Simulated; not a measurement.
## Run report: LaAg, single-point calculation (part 1 of 2)

The run: single-point calculation of LaAg (Pm-3m, 32 atoms in the cell). Method and program: DFT PBE, scalar-relativistic, plane waves, PAW, no spin polarisation.

The structure was built on a prototype by a generator; it need not be a known phase. It belongs to a series of runs on one base structure; here: the perfect crystal in a cell of 32 atoms. Figures and captions count atoms from 1; the log counts them from 0 in places.

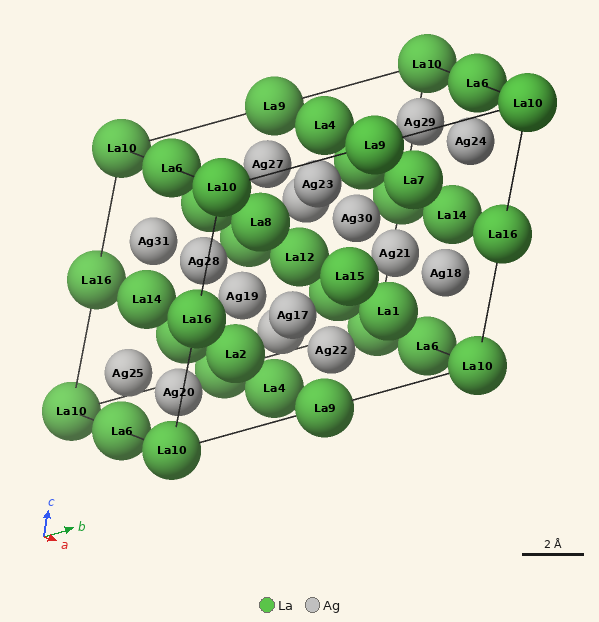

Figure 1. The structure (spheres-only view of the cell of the calculation, seen slightly off an axis; atoms are numbered from 1 in the order of the input). An atom can appear more than once, as a periodic image.

Input file:
```yaml
crystal:
  lattice:
    - [-7.6551274883, 7.6551274883, 0.0]
    - [0.0, 7.6551274883, -7.6551274883]
    - [-7.6551274883, 0.0, -7.6551274883]
  atoms:
    - { symbol: La, position: [0.75, 0.75, 0.25] }
    - { symbol: La, position: [0.75, 0.25, 0.25] }
    - { symbol: La, position: [0.25, 0.75, 0.25] }
    - { symbol: La, position: [0.5, 0.5, 0.0] }
    - { symbol: La, position: [0.25, 0.25, 0.25] }
    - { symbol: La, position: [0.5, 0.0, 0.0] }
    - { symbol: La, position: [0.75, 0.75, 0.75] }
    - { symbol: La, position: [0.75, 0.25, 0.75] }
    - { symbol: La, position: [0.0, 0.5, 0.0] }
    - { symbol: La, position: [0.0, 0.0, 0.0] }
    - { symbol: La, position: [0.25, 0.75, 0.75] }
    - { symbol: La, position: [0.5, 0.5, 0.5] }
    - { symbol: La, position: [0.25, 0.25, 0.75] }
    - { symbol: La, position: [0.5, 0.0, 0.5] }
    - { symbol: La, position: [0.0, 0.5, 0.5] }
    - { symbol: La, position: [0.0, 0.0, 0.5] }
    - { symbol: Ag, position: [0.875, 0.375, 0.375] }
    - { symbol: Ag, position: [0.875, 0.875, 0.375] }
    - { symbol: Ag, position: [0.375, 0.375, 0.375] }
    - { symbol: Ag, position: [0.625, 0.125, 0.125] }
    - { symbol: Ag, position: [0.375, 0.875, 0.375] }
    - { symbol: Ag, position: [0.625, 0.625, 0.125] }
    - { symbol: Ag, position: [0.875, 0.375, 0.875] }
    - { symbol: Ag, position: [0.875, 0.875, 0.875] }
    - { symbol: Ag, position: [0.125, 0.125, 0.125] }
    - { symbol: Ag, position: [0.125, 0.625, 0.125] }
    - { symbol: Ag, position: [0.375, 0.375, 0.875] }
    - { symbol: Ag, position: [0.625, 0.125, 0.625] }
    - { symbol: Ag, position: [0.375, 0.875, 0.875] }
    - { symbol: Ag, position: [0.625, 0.625, 0.625] }
    - { symbol: Ag, position: [0.125, 0.125, 0.625] }
    - { symbol: Ag, position: [0.125, 0.625, 0.625] }
basis:
  ecutwfc: 420
  xc_grid: 2
kpoints:
  mp_grid: { grid: [3, 3, 3], shift: [0.0, 0.0, 0.0] }
hamiltonian:
  xc: pbe
scf:
  occupations: { method: gaussian, width: 0.05 }
output:
  forces: true
  stress: true
  eigenvalues: true
```

Launch command:
```bash
dft run input.yaml --threads 8 --pin off --max-ram 14336MiB --backend cpu --events-out ev --progress --plain --runs-dir out
```

Output:
```
Engine: dft, x86_64-unknown-linux-gnu
Pseudopotentials: kind: paw
Pseudopotential: La, paw, valence charge 11, recommended cutoff 420 eV (normal), La.paw
Pseudopotential: Ag, paw, valence charge 19, recommended cutoff 420 eV (normal), Ag.paw
Functional definition: PBE
  parameter kappa = 0.804
  parameter beta = 0.06672455060314922
  exchange = pbe_x(kappa = kappa, mu = beta*pi^2/3)
  correlation = pbe_c(beta = beta)
Crystal: 32 atoms, lattice volume = 897.196 Å³
Basis set: ecut = 420 eV, 17477 PW (Γ), exchange–correlation on 150×150×150 points (8 copies of the dense FFT grid, shifted against one another)
Bands: 288, of which v1, the nominal top of the filled ones, is band 240 counted from 1 (239 counted from 0)
Symmetry: 768 space group operations
Space group: Pm-3m (ITA 221), of the structure as read, at distance tolerance 9.6e-5 Å
k-points: 4 of 27
Non-local potential: La, projectors of the file, l = 0: 3, l = 1: 2, l = 2: 2, l = 3: 3
Non-local potential: Ag, projectors of the file, l = 0: 3, l = 1: 2, l = 2: 2, l = 3: 1
PAW form: soft (Blöchl's): semilocal exchange-correlation on the pseudo side does not see the compensation charge
PAW one-centre angular grid: La, 590 points (default); XC on 64 Gauss nodes
PAW one-centre angular grid: Ag, 590 points (default); XC on 64 Gauss nodes
Initial density: superposition of atomic densities (neutral atoms: chi_scale 0, normalization atom), corrected by the library's trained network
Initial wavefunctions: pseudopotential atomic-orbital guess
Functional: x = pbe(κ = 0.804, μ = 0.2195149727645171), c = pbe(β = 0.06672455060314922)
SCF iter   1: F=—  HF=-221458.874775 eV  |F-HF|=—  |Δ(HF+E_count)|=         —  Δρ=2.11e-3  dr2=6.38e-2  ethr=1.77e-3  ⟨swp⟩=8.0  Hψ=5413  notcnv=0
preconditioner: auto → Kerker (q_TF=auto, 2.458 Å⁻¹)  [metal: Δε(μ)=0.040 eV  Ē_g=8.681 eV  σ=0.050 eV  W_gap=0.37  n_scr=228 (ndim 8)  ℏωp=22.2 eV  f_vac=0.000  D(μ)=44.16/eV (n_scr^D=410)]
SCF iter   2: F=—  HF=-221458.872265 eV  |F-HF|=—  |Δ(HF+E_count)|=   2.51e-3  Δρ=1.49e-3  dr2=3.13e-2  ethr=1.33e-5  ⟨swp⟩=3.2  Hψ=2753  notcnv=0  defer=3
SCF iter   3: F=—  HF=-221458.866525 eV  |F-HF|=—  |Δ(HF+E_count)|=   5.74e-3  Δρ=5.43e-4  dr2=3.21e-3  ethr=6.51e-6  ⟨swp⟩=2.0  Hψ=1451  notcnv=0  defer=3
SCF iter   4: F=—  HF=-221458.865887 eV  |F-HF|=—  |Δ(HF+E_count)|=   6.38e-4  Δρ=1.42e-4  dr2=7.54e-5  ethr=6.68e-7  ⟨swp⟩=2.0  Hψ=1950  notcnv=0  defer=3
SCF iter   5: F=—  HF=-221458.865598 eV  |F-HF|=—  |Δ(HF+E_count)|=   2.89e-4  Δρ=4.33e-5  dr2=2.76e-5  ethr=1.57e-8  ⟨swp⟩=2.0  Hψ=1965  notcnv=0  defer=3
SCF iter   6: F=—  HF=-221458.865598 eV  |F-HF|=—  |Δ(HF+E_count)|=   5.73e-7  Δρ=8.30e-6  dr2=9.09e-7  ethr=5.74e-9  ⟨swp⟩=2.2  Hψ=1740  notcnv=0  defer=3
SCF iter   7: F=—  HF=-221458.865598 eV  |F-HF|=—  |Δ(HF+E_count)|=   9.55e-8  Δρ=3.32e-6  dr2=1.33e-7  ethr=2.08e-11  ⟨swp⟩=33.0  Hψ=7221  notcnv=0
SCF iter   8: F=-221458.865598 eV  HF=-221458.865598 eV  |F-HF|=2.91e-10  |Δ(HF+E_count)|=   3.32e-8  Δρ=6.79e-7  dr2=3.64e-9  ethr=2.08e-11  ⟨swp⟩=4.8  Hψ=3904  notcnv=0
SCF 1 converged in 8 iterations: F = -221458.865598 eV  dr2 = 3.64e-9
  greatest PAW one-centre occupation: 1.001 electrons in one spin orbital (limit 2), on the Ag atom at site 31 (counted from 0), in its partial waves of l = 0
```

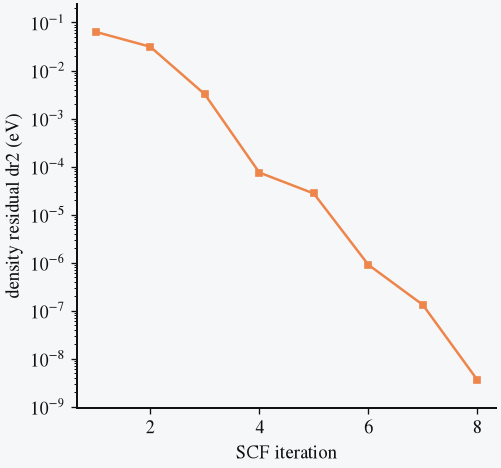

Figure 2. Convergence of the self-consistent field: density residual dr2 against the SCF iteration. The residual falls at every step.

```
SCF converged after 8 iterations
Free energy (F): -221458.865598 eV
Harris-Foulkes:  -221458.865598 eV  (|F-HF|=2.91e-10)
Internal energy: -221458.813056 eV  (E = F + TS)
E sigma→0 (E₀):  -221458.839327 eV
Entropy (-TS):   -0.052542 eV (-1.642 meV/atom)
Fermi energy:    12.714484 eV
--- Per-component energies (eV) ---
  E_band       = -5748.248447
  E_kinetic    = 11492.131552
  E_local      = -54116.107781  (includes V_loc(G=0)·N_el)
  E_nonlocal   = 2778.322556
  E_hartree    = 23895.998993
  E_xc         = -5184.463559
  E_vxc        = -6114.369266  (∫ρ·V_xc dr)
  E_paw        = -149076.385573  (= ΣΔE_a)
  E_vpaw       = -7580.218723  (= ΣTr[D̂ρ^β])
  E_aug_tail   = 0.004932  (compensation charges beyond the density's cutoff)
  E_ewald      = -51248.314178
  E_smearing   = -0.052542  (= −TS)
  E_closure    = 0.000000  (closes the sum)
  Σ components = -221458.865598   (vs F -221458.865598, Δ=0.00e0)
--- Forces (eV/Å), atoms counted from 1 ---
  atom   1  La     0.00000000    -0.00000000    -0.00000000
  atom   2  La     0.00000000    -0.00000000    -0.00000000
  atom   3  La    -0.00000000     0.00000000     0.00000000
  atom   4  La    -0.00000000     0.00000000     0.00000000
  atom   5  La    -0.00000000     0.00000000     0.00000000
  atom   6  La    -0.00000000    -0.00000000     0.00000000
  atom   7  La     0.00000000    -0.00000000    -0.00000000
  atom   8  La     0.00000000    -0.00000000    -0.00000000
  atom   9  La    -0.00000000     0.00000000     0.00000000
  atom  10  La    -0.00000000    -0.00000000     0.00000000
  atom  11  La    -0.00000000     0.00000000     0.00000000
  atom  12  La     0.00000000     0.00000000    -0.00000000
  atom  13  La    -0.00000000     0.00000000    -0.00000000
  atom  14  La     0.00000000    -0.00000000    -0.00000000
  atom  15  La    -0.00000000    -0.00000000     0.00000000
  atom  16  La    -0.00000000     0.00000000    -0.00000000
  atom  17  Ag    -0.00000000     0.00000000    -0.00000000
  atom  18  Ag     0.00000000     0.00000000    -0.00000000
  atom  19  Ag    -0.00000000    -0.00000000     0.00000000
  atom  20  Ag    -0.00000000     0.00000000     0.00000000
  atom  21  Ag     0.00000000    -0.00000000    -0.00000000
  atom  22  Ag     0.00000000     0.00000000    -0.00000000
  atom  23  Ag    -0.00000000     0.00000000     0.00000000
  atom  24  Ag     0.00000000    -0.00000000     0.00000000
  atom  25  Ag    -0.00000000    -0.00000000    -0.00000000
  atom  26  Ag     0.00000000    -0.00000000    -0.00000000
  atom  27  Ag     0.00000000    -0.00000000     0.00000000
  atom  28  Ag    -0.00000000     0.00000000     0.00000000
  atom  29  Ag     0.00000000    -0.00000000     0.00000000
  atom  30  Ag    -0.00000000     0.00000000     0.00000000
  atom  31  Ag     0.00000000    -0.00000000    -0.00000000
  atom  32  Ag    -0.00000000    -0.00000000     0.00000000
  max |Σ_I F_I| component: 3.42e-26 eV/Å
--- Stress (GPa, compression-positive) ---
        0.100357       0.000000      -0.000000
        0.000000       0.100357      -0.000000
        0.000000       0.000000       0.100357
  P = ⅓ Tr σ = 0.1004 GPa (1.004 kbar)
--- Band table (eV) ---
  k-point 0: bands = ["-79.6060", "-79.6059", "-79.6059", "-79.6059", "-79.6059", "-79.6059", "-79.6059", "-79.6059", "-79.6059", "-79.6059", ... 78 levels left out ..., "-4.4317", "-4.3656", "-4.3656", "-4.3656", "-4.1693", "-4.1693", "-4.1693", "-4.1693", "-4.1693", "-4.1693", "-4.1693", "-4.1693", "-4.1379", "-4.1379", "-4.1379", "-4.1379", "-4.1379", "-4.1379", "-4.1379", "-4.1379", "-4.1379", "-4.1379", "-4.1379", "-4.1379", "-4.1379", "-4.1379", "-4.1379", "-4.1379", "-3.8819",
      "-3.8819", "-3.8819", "-3.8315", "-3.8315", "-3.8315", "-3.8315", "-3.8315", "-3.8315", "-3.7593", "-3.7593", "-3.7593", "7.5513", "7.5513", "7.5525", "7.6227", "7.6227", "7.6227", "7.6334", "7.6334", "7.6334", "7.7742", "7.7742", "7.7742", "7.8722", "7.8722", "7.8722", "7.8722", "7.8722", "7.8722", "7.9265", "7.9265", "7.9265", "7.9265", "7.9265", "7.9265", "7.9265", "7.9265", "7.9886", "7.9886", "7.9886",
      "7.9886", "7.9886", "7.9886", "7.9886", "7.9886", "7.9886", "7.9886", "7.9886", "7.9886", "7.9886", "7.9886", "7.9886", "7.9886", "8.0582", "8.0582", "8.0582", "8.0784", "8.0784", "8.0784", "8.0784", "8.0784", "8.0784", "8.0784", "8.0784", "8.0784", "8.0784", "8.0784", "8.0784", "8.0784", "8.0784", "8.0784", "8.0784", "8.1173", "8.1173", "8.1173", "8.1173", "8.1173", "8.1173", "8.1391", "8.1391",
      "8.1391", "8.1423", "8.1423", "8.1423", "8.1886", "8.1886", "8.1886", "8.4922", "8.4922", "8.4922", "8.5052", "8.5052", "9.6674", "9.6674", "9.6674", "9.6674", "9.6674", "9.6674", "9.6674", "9.6674", "10.1355", "10.1355", "10.1355", "10.4967", "10.4967", "10.4967", "10.8827", "10.8827", "10.8827", "11.0883", "11.0883", "11.0883", "12.6107", "12.6107", "12.6107", "12.7629", "12.8584", "12.8584", "13.0337", "13.0337",
      "13.0337", "13.0337", "13.0337", "13.0337", "13.0337", "13.0337", "13.0337", "13.0337", "13.0337", "13.0337", "13.0337", "13.0337", "13.0337", "13.0337", "13.4829", "13.4829", "13.4829", "13.4829", "13.4829", "13.4829", "13.5074", "13.5074", "13.5074", "13.7226", "13.7226", "13.7226", "13.7226", "13.7226", "13.7226", "13.7226", "13.7226", "13.8549", "13.8549", "13.8549", "13.8549", "13.8549", "13.8549", "13.8549", "13.8549", "13.8549",
      "13.8549", "13.8549", "13.8549", "13.8549", "13.8549", "13.8549", "13.8549", "14.0316", "14.0316", "14.0316", "14.0316"]
```

The PBE single point behind this (32 atoms in its input) took 24 s (wall time) on 8 threads of AMD EPYC 7R43 (Zen 3), with a peak memory of 4.8 GiB. The host was shared, so the time is rough. The program was a development build.
